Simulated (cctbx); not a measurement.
# Bonding in the diffraction of MgSiP₂

MgSiP₂ (space group I4̄2d, No. 122), a = 5.750 Å and c = 10.244 Å. Static structure factors of the conventional cell, from a PBE density from GPAW (a 450 eV cutoff and 5 × 5 × 5 k-points), are set against those of free spherical atoms at the same places. The cell and the atoms were relaxed with PBE first.

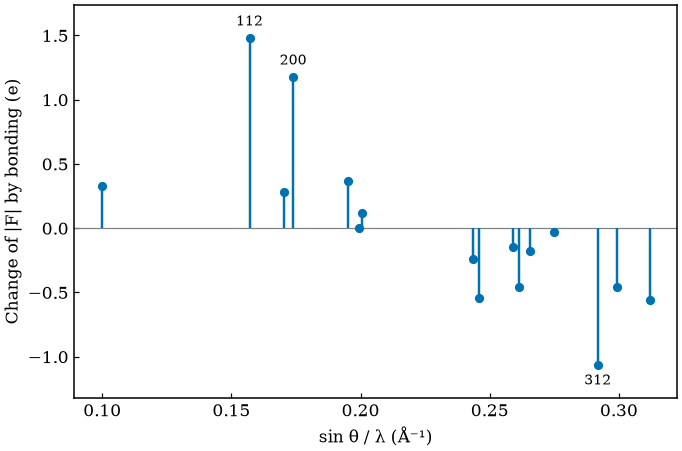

Among the reflections shown the largest change is on 112: |F| goes from 119.39 to 120.87 e, a change of +1.2 %.

| reflection | d (Å) | free atoms (e) | crystal (e) | change (e) |
| --- | --- | --- | --- | --- |
| 101 | 5.014 | 18.15 | 18.48 | 0.331 |
| 112 | 3.185 | 119.39 | 120.87 | 1.481 |
| 103 | 2.936 | 8.15 | 8.43 | 0.279 |
| 200 | 2.875 | 4.75 | 5.92 | 1.177 |
| 004 | 2.561 | 9.36 | 9.72 | 0.364 |
| 202 | 2.507 | 5.45 | 5.45 | 0.002 |
| 211 | 2.494 | 21.95 | 22.07 | 0.117 |
| 213 | 2.054 | 22.28 | 22.04 | −0.243 |

Values given without a source come from calculations.

Wall times in the study that this comes from, which may hold more runs than are used here (MgSiP2), on shared hosts:

| program | run | level | atoms | k-mesh | cutoff | hardware | wall time |
| --- | --- | --- | --- | --- | --- | --- | --- |
| GPAW | SCF and density | PBE | 8 | 5×5×5 | 450 eV | 4 MPI ranks of Arm Neoverse V1 | 19 s |
| cctbx | structure factors | – | – | – | – | 1 thread of Arm Neoverse V1 | 0.37 s |

Each time is that of one step. Some steps read the files of earlier runs, which need not all be listed here.
